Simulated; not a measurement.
## How Ti(0001) screens a field

Where does the screening charge of Ti(0001) sit?

Program: an electronic-structure code. Level of theory: plane-wave DFT, r2SCAN, built-in PAW. Results are calculated unless marked as measured.

**1. Set-up**

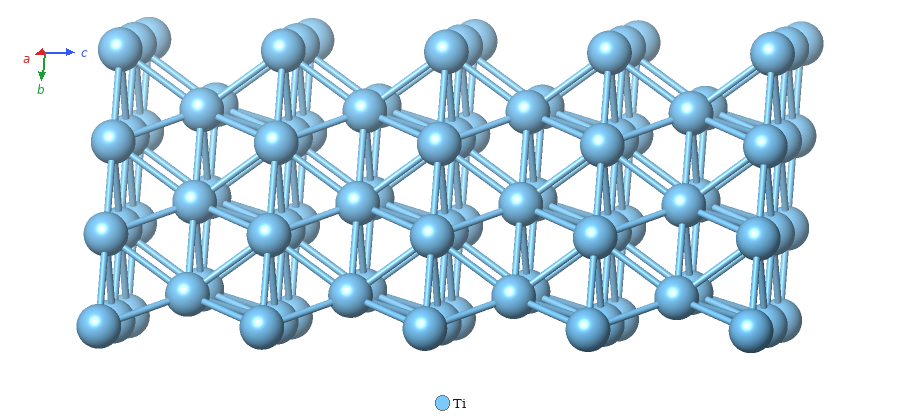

Start, viewed from the side, with the c axis across the page; titanium blue. 2×3×1 cells are drawn. Some periodic images of atoms are drawn too.

The cell holds 9 atoms: 9 Ti. Its edges and angles: a = 2.950 Å, b = 2.950 Å, c = 36.738 Å, α = 90.0°, β = 90.0°, γ = 60.0°. Vacuum lies along c.

**2. Single point, field 0**

A sawtooth potential applies the field, turning back in the middle of the vacuum. With the dipole correction the typed value is the field outside the slab. The induced dipole is small, so the SCF threshold is tight.

input.yaml

```yaml
crystal:
  lattice:
    - [2.95, 0.0, 0.0]
    - [1.475, 2.5547749412, 0.0]
    - [0.0, 0.0, 36.7384]
  atoms:
    - { symbol: Ti, position: [0.0, 0.0, 0.2449752847] }
    - { symbol: Ti, position: [0.6666666667, 0.6666666667, 0.3087314635] }
    - { symbol: Ti, position: [0.0, 0.0, 0.3724876424] }
    - { symbol: Ti, position: [0.6666666667, 0.6666666667, 0.4362438212] }
    - { symbol: Ti, position: [0.0, 0.0, 0.5] }
    - { symbol: Ti, position: [0.6666666667, 0.6666666667, 0.5637561788] }
    - { symbol: Ti, position: [0.0, 0.0, 0.6275123576] }
    - { symbol: Ti, position: [0.6666666667, 0.6666666667, 0.6912685365] }
    - { symbol: Ti, position: [0.0, 0.0, 0.7550247153] }
kpoints:
  mp_grid: { grid: [18, 18, 1] }
hamiltonian:
  xc: r2scan
scf:
  occupations: { method: fermi_dirac, width: 0.1 }
  convergence: { dr2_threshold: 1.0e-10 }
efield:
  axis: 3
  dipole_correction: true
  ramp_position: 0.97
  ramp_width: 0.06
  amplitude: 0
output:
  forces: true
  write_potential: true
  write_density: true
  volumetric_format: npy
```

Started as:

```console
> dft run input.yaml --threads 4 --pin off --max-ram 6144MiB --backend cpu --events-out ev --progress --plain --runs-dir out
```

Numbers of over 12 decimals in the logs are rounded to 6 here.

The program printed:

```text
Engine: dft, x86_64-unknown-linux-gnu
Pseudopotentials: kind: paw
Pseudopotential: Ti, paw, valence charge 12, recommended cutoff 500 eV (meta_gga), Ti.paw
Functional definition: r2SCAN
  parameter k0 = 0.174
  parameter k1 = 0.065
  parameter a1 = 4.9479
  exchange = r2scan_x(k0 = k0, k1 = k1, a1 = a1)
  correlation = r2scan_c
Crystal: 9 atoms, lattice volume = 276.882 Å³
Basis set: ecut = 500 eV, 7177 PW (Γ), exchange–correlation on 96×96×1080 points (64 copies of the dense FFT grid, shifted against one another)
Bands: 65, of which v1, the nominal top of the filled ones, is band 54 counted from 1 (53 counted from 0)
Symmetry: 6 space group operations
k-points: 37 of 324 (time reversal used)
Non-local potential: Ti, projectors of the file, l = 0: 3, l = 1: 2, l = 2: 3, l = 3: 1
PAW form: soft (Blöchl's): semilocal exchange-correlation on the pseudo side does not see the compensation charge
PAW frozen core: Ti, regenerated for the run's functional (the file was generated under x = pbe(κ = 0.804, μ = 0.219515), c = pbe(β = 0.066725))
PAW one-centre angular grid: Ti, 590 points (default); XC on 160 Gauss nodes
Initial density: superposition of atomic densities (neutral atoms: chi_scale 0, normalization atom), corrected by the library's trained network
Initial wavefunctions: pseudopotential atomic-orbital guess
Functional: x = r2scan, c = r2scan; τ floored in thin density (d = 2e-4 eV/Å³)
SCF iter   1: F=—  HF=-22537.207674 eV  |F-HF|=—  |Δ(HF+E_count)|=         —  Δρ=1.52e-2  dr2=8.50e0  dr2_τ=8.06e-2  ethr=1.77e-3  p=0.000 e·Å  D=2.35e-13 V/Å  ΔV_dip=-0.00 eV  dr2_dipole=5.51e-6  V_vac-E_F(+/−)=4.02/4.02 eV  ⟨swp⟩=9.3  Hψ=11416  notcnv=0
efield: sawtooth ramp at fractional position 0.9700 (set: `efield.ramp_position`, or a place that a band, a saddle search or an elastic batch's reference lends), width 0.0600; the density the first Hamiltonian is built on has a dipole p = 0.000 e·Å; the dipole correction subtracts the counter field D = 2.35e-13 V/Å, which shifts the + side's vacuum level by -0.00 eV against the − side's; the planar-averaged density in the ramp window peaks in size at 5.2e-5 e/Å³
preconditioner: auto → LDOS  [metal: Δε(μ)=0.006 eV  Ē_g=2.459 eV  σ=0.100 eV  W_gap=0.01  n_scr=26 (ndim 8)  ℏωp=13.4 eV  f_vac=0.386  D(μ)=12.85/eV (n_scr^D=134)  β→1.0]
SCF iter   2: F=—  HF=-22537.329766 eV  |F-HF|=—  |Δ(HF+E_count)|=   1.22e-1  Δρ=9.78e-3  dr2=5.58e-1  dr2_τ=3.26e-2  ethr=1.77e-3  p=-0.000 e·Å  D=-1.07e-5 V/Å  ΔV_dip=0.00 eV  dr2_dipole=3.75e-6  V_vac-E_F(+/−)=4.40/4.40 eV  ⟨swp⟩=3.8  Hψ=5455  notcnv=0
SCF iter   3: F=—  HF=-22537.313537 eV  |F-HF|=—  |Δ(HF+E_count)|=   1.62e-2  Δρ=2.44e-3  dr2=2.40e-2  dr2_τ=1.13e-3  ethr=5.17e-4  p=-0.000 e·Å  D=-5.54e-6 V/Å  ΔV_dip=0.00 eV  dr2_dipole=5.13e-7  V_vac-E_F(+/−)=4.36/4.36 eV  ⟨swp⟩=3.4  Hψ=4879  notcnv=0
SCF iter   4: F=—  HF=-22537.309253 eV  |F-HF|=—  |Δ(HF+E_count)|=   4.28e-3  Δρ=6.54e-4  dr2=3.83e-3  dr2_τ=2.15e-5  ethr=2.22e-5  p=-0.000 e·Å  D=-3.06e-6 V/Å  ΔV_dip=0.00 eV  dr2_dipole=5.46e-8  V_vac-E_F(+/−)=4.42/4.42 eV  ⟨swp⟩=3.2  Hψ=4265  notcnv=0
SCF iter   5: F=—  HF=-22537.310214 eV  |F-HF|=—  |Δ(HF+E_count)|=   9.60e-4  Δρ=3.39e-4  dr2=6.68e-4  dr2_τ=2.99e-5  ethr=3.55e-6  p=0.000 e·Å  D=5.01e-7 V/Å  ΔV_dip=-0.00 eV  dr2_dipole=5.83e-9  V_vac-E_F(+/−)=4.48/4.48 eV  ⟨swp⟩=2.0  Hψ=3013  notcnv=0
SCF iter   6: F=—  HF=-22537.310212 eV  |F-HF|=—  |Δ(HF+E_count)|=   1.58e-6  Δρ=6.77e-5  dr2=2.95e-5  dr2_τ=1.12e-6  ethr=6.19e-7  p=0.000 e·Å  D=5.30e-7 V/Å  ΔV_dip=-0.00 eV  dr2_dipole=4.34e-9  V_vac-E_F(+/−)=4.50/4.50 eV  ⟨swp⟩=2.4  Hψ=3318  notcnv=0
SCF iter   7: F=—  HF=-22537.310235 eV  |F-HF|=—  |Δ(HF+E_count)|=   2.29e-5  Δρ=4.60e-5  dr2=2.25e-5  dr2_τ=3.59e-7  ethr=2.73e-8  p=-0.000 e·Å  D=-9.28e-8 V/Å  ΔV_dip=0.00 eV  dr2_dipole=3.89e-10  V_vac-E_F(+/−)=4.51/4.51 eV  ⟨swp⟩=3.1  Hψ=3760  notcnv=0
SCF iter   8: F=—  HF=-22537.310243 eV  |F-HF|=—  |Δ(HF+E_count)|=   7.96e-6  Δρ=1.76e-5  dr2=8.34e-6  dr2_τ=3.45e-8  ethr=2.08e-8  p=-0.000 e·Å  D=-1.65e-7 V/Å  ΔV_dip=0.00 eV  dr2_dipole=1.22e-11  V_vac-E_F(+/−)=4.52/4.52 eV  ⟨swp⟩=1.9  Hψ=2745  notcnv=0
SCF iter   9: F=—  HF=-22537.310120 eV  |F-HF|=—  |Δ(HF+E_count)|=   1.23e-4  Δρ=5.53e-6  dr2=3.45e-7  dr2_τ=3.90e-9  ethr=7.72e-9  p=-0.000 e·Å  D=-7.86e-8 V/Å  ΔV_dip=0.00 eV  dr2_dipole=1.66e-13  V_vac-E_F(+/−)=4.52/4.52 eV  ⟨swp⟩=3.1  Hψ=3058  notcnv=2
SCF iter  10: F=—  HF=-22537.310119 eV  |F-HF|=—  |Δ(HF+E_count)|=   3.55e-7  Δρ=2.32e-6  dr2=1.70e-8  dr2_τ=8.52e-10  ethr=3.20e-10  p=-0.000 e·Å  D=-3.65e-8 V/Å  ΔV_dip=0.00 eV  dr2_dipole=2.69e-13  V_vac-E_F(+/−)=4.52/4.52 eV  ⟨swp⟩=4.7  Hψ=5091  notcnv=0
SCF iter  11: F=—  HF=-22537.310119 eV  |F-HF|=—  |Δ(HF+E_count)|=  3.06e-10  Δρ=9.68e-7  dr2=6.59e-9  dr2_τ=6.94e-11  ethr=1.57e-11  p=-0.000 e·Å  D=-1.75e-8 V/Å  ΔV_dip=0.00 eV  dr2_dipole=7.89e-14  V_vac-E_F(+/−)=4.52/4.52 eV  ⟨swp⟩=4.0  Hψ=5987  notcnv=0
SCF iter  12: F=—  HF=-22537.310119 eV  |F-HF|=—  |Δ(HF+E_count)|=   3.38e-9  Δρ=5.04e-7  dr2=7.89e-10  dr2_τ=3.58e-11  ethr=6.10e-12  p=-0.000 e·Å  D=-3.64e-9 V/Å  ΔV_dip=0.00 eV  dr2_dipole=2.71e-15  V_vac-E_F(+/−)=4.52/4.52 eV  ⟨swp⟩=3.1  Hψ=3665  notcnv=0
SCF iter  13: F=—  HF=-22537.310119 eV  |F-HF|=—  |Δ(HF+E_count)|=   1.67e-9  Δρ=1.14e-7  dr2=2.26e-10  dr2_τ=1.39e-12  ethr=1.00e-12  p=0.000 e·Å  D=3.17e-10 V/Å  ΔV_dip=-0.00 eV  dr2_dipole=1.64e-15  V_vac-E_F(+/−)=4.52/4.52 eV  ⟨swp⟩=9.5  Hψ=13706  notcnv=0
SCF iter  14: F=-22537.310119 eV  HF=-22537.310119 eV  |F-HF|=4.00e-11  |Δ(HF+E_count)|=  1.49e-10  Δρ=4.53e-8  dr2=1.06e-11  dr2_τ=3.33e-13  ethr=1.00e-12  p=0.000 e·Å  D=2.06e-10 V/Å  ΔV_dip=-0.00 eV  dr2_dipole=3.99e-18  V_vac-E_F(+/−)=4.52/4.52 eV  ⟨swp⟩=7.5  Hψ=10528  notcnv=0
SCF 1 converged in 14 iterations: F = -22537.310119 eV  dr2 = 1.06e-11
  greatest PAW one-centre occupation: 1.000 electrons in one spin orbital (limit 2), on the Ti atom at site 0 (counted from 0), in its partial waves of l = 1
WARN: The output density's exchange-correlation potential varies sharply where the density is thin. Do not read a vacuum level from v_tot or v_xc, or from such a field of the output density. On a cell that repeats whose density bears no net charge and no dipole along the vacuum's axis use v_es (v_loc + v_h of the components); under efield.dipole_correction with no amplitude use v_es + v_field, which holds any externa [...]
SCF converged after 14 iterations
Free energy (F): -22537.310119 eV
Harris-Foulkes:  -22537.310119 eV  (|F-HF|=4.00e-11)
Internal energy: -22536.894081 eV  (E = F + TS)
E sigma→0 (E₀):  -22537.102100 eV
Entropy (-TS):   -0.416039 eV (-46.227 meV/atom)
Fermi energy:    5.710399 eV
Dipole field:    D = 0.000000 V/Å  (p = 0.000000 e·Å, saw-weighted, corrected)
Work function:   Φ+ = 4.5182 eV   Φ− = 4.5182 eV
Levels:          The Fermi level and band energies are counted from a zero that moves with the ramp; work functions are not
--- Per-component energies (eV) ---
  E_band       = -2366.600867
  E_kinetic    = 2443.334214
  E_local      = -164896.974763  (includes V_loc(G=0)·N_el)
  E_nonlocal   = 67.119761
  E_hartree    = 81372.930285
  E_xc         = -831.048710
  E_vxc        = -1188.250298  (∫ρ·V_xc dr)
  E_paw        = -9509.860980  (= ΣΔE_a)
  E_vpaw       = -1619.910289  (= ΣTr[D̂ρ^β])
  E_aug_tail   = 0.000770  (compensation charges beyond the density's cutoff)
  E_vtau       = 82.219482  (kinetic-family band-sum trace: ∫τ·v_τ [+ j·A + Jᵃ·Aᵃ] dr)
  E_efield     = 0.000000  (sawtooth field / dipole correction)
  E_vefield    = 0.000000  (∫n·V_field dr)
  E_ewald      = 68819.886456
  E_core_change = -2.281114  (= ΣΔE_core)
  E_smearing   = -0.416039  (= −TS)
  E_closure    = -0.000000  (closes the sum)
  Σ components = -22537.310119   (vs F -22537.310119, Δ=0.00e0)
--- Forces (eV/Å), atoms counted from 1 ---
  atom   1  Ti    -0.00000000    -0.00000000     0.58778880
  atom   2  Ti    -0.00000000     0.00000000    -0.56120643
  atom   3  Ti     0.00000000    -0.00000000     0.09482434
  atom   4  Ti     0.00000000     0.00000000    -0.00253959
  atom   5  Ti    -0.00000000    -0.00000000    -0.00000001
  atom   6  Ti     0.00000000     0.00000000     0.00253960
  atom   7  Ti     0.00000000    -0.00000000    -0.09482435
  atom   8  Ti     0.00000000     0.00000000     0.56120644
  atom   9  Ti    -0.00000000    -0.00000000    -0.58778880
  max |Σ_I F_I| component: 1.20e-9 eV/Å
--- Band table (eV; the first three rows and the last of 37) ---
  k-point 0: bands = [... 50 lower, 6.0157, 6.1777, 6.2850, 6.4585, 6.4585, 6.4662, 6.4662, 6.5043, ... 7 higher]
  k-point 1: bands = [... 50 lower, 5.9919, 6.0530, 6.2745, 6.3698, 6.3751, 6.4234, 6.4296, 6.5076, ... 7 higher]
  k-point 2: bands = [... 50 lower, 5.7635, 5.9641, 6.1072, 6.1552, 6.1994, 6.2782, 6.3008, 6.4247, ... 7 higher]
  k-point 36: bands = [... 50 lower, 4.6005, 4.9637, 4.9947, 5.4018, 5.5171, 5.5387, 5.7252, 5.7792, ... 7 higher]
```

It took 36 s on 4 threads of Intel Xeon Platinum 8488C (Sapphire Rapids), shared host; peak memory 1.7 GiB.

In the SCF lines HF is the Harris–Foulkes energy and dr2 the Hartree energy of the density residual, in eV; the loop may stop once dr2 is under the threshold and the program's other checks hold. Hψ counts applications of the Hamiltonian.

This step gave:

* energy at zero smearing: -22537.1021 eV
* work function, upper face: 4.518 eV
* dipole along the normal: 3.81e-9 e·Å

Running mean over 2.342 Å of the planar mean; the ramp of the sawtooth is left out. The electron's electrostatic potential energy less the Fermi level by z:

```csv
z (Å),electron's electrostatic potential energy less the Fermi level (eV)
5.0,4.50
7.5,0.421
10.0,-6.60
12.5,-6.70
15.0,-6.71
17.5,-6.70
20.0,-6.70
22.5,-6.70
25.0,-6.67
27.5,-6.78
30.0,3.61
32.5,4.52
```

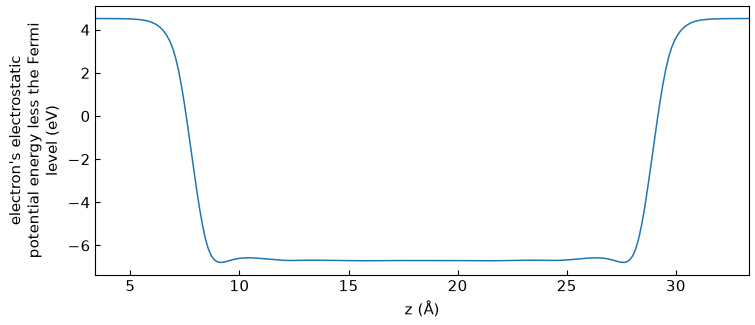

Electron's electrostatic potential energy less the Fermi level, plotted against z.

Force by atom:

| atom | x (eV/Å) | y (eV/Å) | z (eV/Å) | size |
| --- | --- | --- | --- | --- |
| Ti1 | 0.000 | 0.000 | 0.588 | 0.588 |
| Ti2 | 0.000 | 0.000 | -0.561 | 0.561 |
| Ti3 | 0.000 | 0.000 | 0.095 | 0.095 |
| Ti4 | 0.000 | 0.000 | -0.003 | 0.003 |
| Ti5 | 0.000 | 0.000 | 0.000 | 0.000 |
| Ti6 | 0.000 | 0.000 | 0.003 | 0.003 |
| Ti7 | 0.000 | 0.000 | -0.095 | 0.095 |
| Ti8 | 0.000 | 0.000 | 0.561 | 0.561 |
| Ti9 | 0.000 | 0.000 | -0.588 | 0.588 |

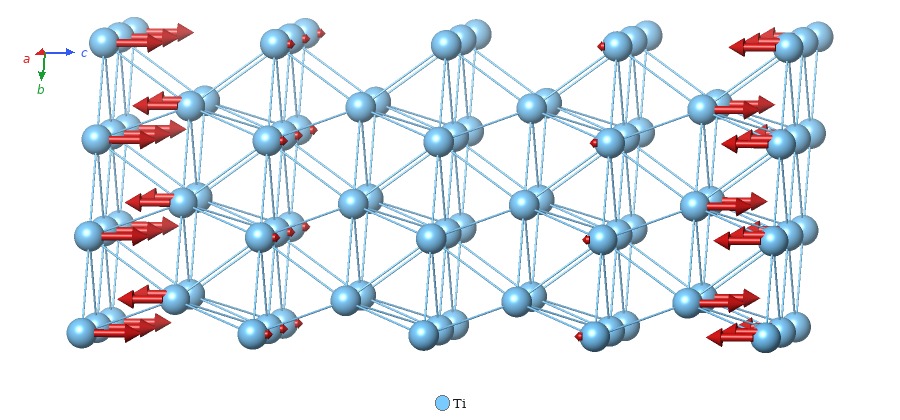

Force as arrows, the longest 0.588 eV/Å. 2×3×1 cells are drawn. Some periodic images of atoms are drawn too.

The work function of the upper face is 4.52 eV.

**3. Single point, field 0.05 V/Å**

Changes to input.yaml since step 2:

```diff
@@ -27,3 +27,3 @@
   ramp_width: 0.06
-  amplitude: 0
+  amplitude: 0.05
 output:
```

The program printed:

```text
[...]
Crystal: 9 atoms, lattice volume = 276.882 Å³
Basis set: ecut = 500 eV, 7177 PW (Γ), exchange–correlation on 96×96×1080 points (64 copies of the dense FFT grid, shifted against one another)
Bands: 65, of which v1, the nominal top of the filled ones, is band 54 counted from 1 (53 counted from 0)
Symmetry: 6 space group operations
k-points: 37 of 324 (time reversal used)
[...]
k-point 0: bands = [... 50 lower, 6.0157, 6.1776, 6.2848, 6.4583, 6.4583, 6.4660, 6.4660, 6.5041, ... 7 higher]
  k-point 1: bands = [... 50 lower, 5.9919, 6.0529, 6.2743, 6.3696, 6.3750, 6.4233, 6.4295, 6.5075, ... 7 higher]
  k-point 2: bands = [... 50 lower, 5.7638, 5.9640, 6.1070, 6.1550, 6.1992, 6.2781, 6.3006, 6.4245, ... 7 higher]
  k-point 36: bands = [... 50 lower, 4.6004, 4.9636, 4.9946, 5.4016, 5.5170, 5.5385, 5.7250, 5.7791, ... 7 higher]
[key lines of the parts left out:]
SCF converged after 15 iterations
Free energy (F): -22537.311341 eV
Fermi energy:    5.710246 eV
Dipole field:    D = 0.031925 V/Å  (p = 0.048850 e·Å, saw-weighted, corrected)
```

Run time: 39 s. Hardware: 4 threads; peak memory 1.7 GiB.

The dipole is 0.0489 e·Å.

**4. Single point, field -0.05 V/Å**

Changes to input.yaml since step 3:

```diff
@@ -27,3 +27,3 @@
   ramp_width: 0.06
-  amplitude: 0.05
+  amplitude: -0.05
 output:
```

The program printed:

```text
[...]
Crystal: 9 atoms, lattice volume = 276.882 Å³
Basis set: ecut = 500 eV, 7177 PW (Γ), exchange–correlation on 96×96×1080 points (64 copies of the dense FFT grid, shifted against one another)
Bands: 65, of which v1, the nominal top of the filled ones, is band 54 counted from 1 (53 counted from 0)
Symmetry: 6 space group operations
k-points: 37 of 324 (time reversal used)
[...]
k-point 0: bands = [... 50 lower, 6.0157, 6.1776, 6.2848, 6.4583, 6.4583, 6.4660, 6.4660, 6.5041, ... 7 higher]
  k-point 1: bands = [... 50 lower, 5.9919, 6.0529, 6.2743, 6.3696, 6.3750, 6.4233, 6.4295, 6.5075, ... 7 higher]
  k-point 2: bands = [... 50 lower, 5.7638, 5.9640, 6.1070, 6.1550, 6.1992, 6.2781, 6.3006, 6.4245, ... 7 higher]
  k-point 36: bands = [... 50 lower, 4.6004, 4.9636, 4.9946, 5.4016, 5.5170, 5.5385, 5.7250, 5.7791, ... 7 higher]
[key lines of the parts left out:]
SCF converged after 15 iterations
Free energy (F): -22537.311341 eV
Fermi energy:    5.710246 eV
Dipole field:    D = -0.031925 V/Å  (p = -0.048850 e·Å, saw-weighted, corrected)
```

Elapsed: 38 s, on 4 threads; peak memory 1.7 GiB; 2.3 min of CPU time.

The dipole is -0.0489 e·Å.

**5. Atoms held, field 0.1 V/Å**

Changes to input.yaml since step 4:

```diff
@@ -27,3 +27,3 @@
   ramp_width: 0.06
-  amplitude: -0.05
+  amplitude: 0.1
 output:
```

The program printed:

```text
[...]
Crystal: 9 atoms, lattice volume = 276.882 Å³
Basis set: ecut = 500 eV, 7177 PW (Γ), exchange–correlation on 96×96×1080 points (64 copies of the dense FFT grid, shifted against one another)
Bands: 65, of which v1, the nominal top of the filled ones, is band 54 counted from 1 (53 counted from 0)
Symmetry: 6 space group operations
k-points: 37 of 324 (time reversal used)
[...]
k-point 0: bands = [... 50 lower, 6.0157, 6.1773, 6.2843, 6.4579, 6.4579, 6.4656, 6.4656, 6.5037, ... 7 higher]
  k-point 1: bands = [... 50 lower, 5.9917, 6.0525, 6.2738, 6.3692, 6.3745, 6.4228, 6.4290, 6.5070, ... 7 higher]
  k-point 2: bands = [... 50 lower, 5.7645, 5.9636, 6.1066, 6.1545, 6.1987, 6.2776, 6.3002, 6.4240, ... 7 higher]
  k-point 36: bands = [... 50 lower, 4.5999, 4.9631, 4.9941, 5.4012, 5.5165, 5.5381, 5.7246, 5.7786, ... 7 higher]
[key lines of the parts left out:]
SCF converged after 15 iterations
Free energy (F): -22537.315005 eV
Fermi energy:    5.709792 eV
Dipole field:    D = 0.063856 V/Å  (p = 0.097709 e·Å, saw-weighted, corrected)
```

It took 34 s on 4 threads; peak memory 1.7 GiB; 2.2 min of CPU time.

The dipole is 0.0977 e·Å.

**6. Atoms held, field -0.1 V/Å**

Changes to input.yaml since step 5:

```diff
@@ -27,3 +27,3 @@
   ramp_width: 0.06
-  amplitude: 0.1
+  amplitude: -0.1
 output:
```

The program printed:

```text
[...]
Crystal: 9 atoms, lattice volume = 276.882 Å³
Basis set: ecut = 500 eV, 7177 PW (Γ), exchange–correlation on 96×96×1080 points (64 copies of the dense FFT grid, shifted against one another)
Bands: 65, of which v1, the nominal top of the filled ones, is band 54 counted from 1 (53 counted from 0)
Symmetry: 6 space group operations
k-points: 37 of 324 (time reversal used)
[...]
k-point 0: bands = [... 50 lower, 6.0157, 6.1773, 6.2843, 6.4579, 6.4579, 6.4656, 6.4656, 6.5037, ... 7 higher]
  k-point 1: bands = [... 50 lower, 5.9917, 6.0525, 6.2738, 6.3692, 6.3745, 6.4228, 6.4290, 6.5070, ... 7 higher]
  k-point 2: bands = [... 50 lower, 5.7645, 5.9636, 6.1066, 6.1545, 6.1987, 6.2776, 6.3002, 6.4240, ... 7 higher]
  k-point 36: bands = [... 50 lower, 4.5999, 4.9631, 4.9941, 5.4012, 5.5165, 5.5381, 5.7246, 5.7786, ... 7 higher]
[key lines of the parts left out:]
SCF converged after 15 iterations
Free energy (F): -22537.315005 eV
Fermi energy:    5.709792 eV
Dipole field:    D = -0.063859 V/Å  (p = -0.097713 e·Å, saw-weighted, corrected)
```

The job ended after 29 s (4 threads; peak memory 1.7 GiB; 1.9 min of CPU time).

The dipole is -0.0977 e·Å.

**7. Atoms held, field 0.2 V/Å**

Changes to input.yaml since step 6:

```diff
@@ -27,3 +27,3 @@
   ramp_width: 0.06
-  amplitude: -0.1
+  amplitude: 0.2
 output:
```

The program printed:

```text
[...]
Crystal: 9 atoms, lattice volume = 276.882 Å³
Basis set: ecut = 500 eV, 7177 PW (Γ), exchange–correlation on 96×96×1080 points (64 copies of the dense FFT grid, shifted against one another)
Bands: 65, of which v1, the nominal top of the filled ones, is band 54 counted from 1 (53 counted from 0)
Symmetry: 6 space group operations
k-points: 37 of 324 (time reversal used)
[...]
k-point 0: bands = [... 50 lower, 6.0155, 6.1760, 6.2825, 6.4560, 6.4560, 6.4637, 6.4637, 6.5018, ... 7 higher]
  k-point 1: bands = [... 50 lower, 5.9908, 6.0513, 6.2720, 6.3673, 6.3727, 6.4210, 6.4271, 6.5052, ... 7 higher]
  k-point 2: bands = [... 50 lower, 5.7670, 5.9621, 6.1047, 6.1527, 6.1969, 6.2757, 6.2984, 6.4222, ... 7 higher]
  k-point 36: bands = [... 50 lower, 4.5981, 4.9612, 4.9922, 5.3993, 5.5146, 5.5362, 5.7227, 5.7768, ... 7 higher]
[key lines of the parts left out:]
SCF converged after 27 iterations
Free energy (F): -22537.329661 eV
Fermi energy:    5.707958 eV
Dipole field:    D = 0.127721 V/Å  (p = 0.195432 e·Å, saw-weighted, corrected)
```

Elapsed: 67 s, on 4 threads; peak memory 1.7 GiB.

The dipole is 0.195 e·Å.

[end of part 1 of 2]

[Logs are printed without paths, hosts, clocks, repeated set-up lines and the standing remarks that a program may print on its own settings, such as how far it seeks lower states.]

[Hosts, paths, dates, database ids (printed as entryN), source tags and the programs' standing remarks are cut or masked in the printed files.]

[Maps of the electrostatic potential energy from the program leave out the sawtooth potential of an applied field or a dipole correction, so their vacuum need not be flat; planar profiles and work functions include it.]
